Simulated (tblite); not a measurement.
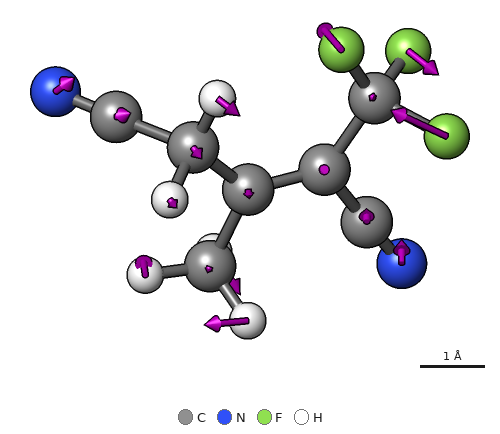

A relaxation of C7H5F3N2. The starting structure is drawn; purple arrows show the displacements, at their true length. The two geometries are superimposed by the best rigid fit.

The picture is a ball-and-stick view, seen at a tilt.

All numbers below come from GFN2-xTB geometry optimisation, gas phase in tblite 0.8.0. 

Which element moves most?

Answer. Fluorine: up to 1.19 Å, against 0.84 Å for hydrogen.

Describe the change and its energy.

Answer. After 140 geometry steps the energy has fallen by 72.5 kJ/mol. The atom that moves furthest after the best rigid fit is an F atom (1.19 Å). Largest moves by element: F 1.19 Å, H 0.84 Å, N 0.52 Å, C 0.36 Å. Some distances before and after: C–F 1.419 → 1.351 Å, C–F 1.395 → 1.331 Å, C–C 1.467 → 1.416 Å, C–C 1.297 → 1.346 Å. Among the angles between lasting bonds that change: C–C–F 104.2° → 111.8°, C–C–H 104.5° → 111.8°, C–C–H 120.5° → 113.5°. Groups turn about C–C by about 55°, C–C by about 50°.
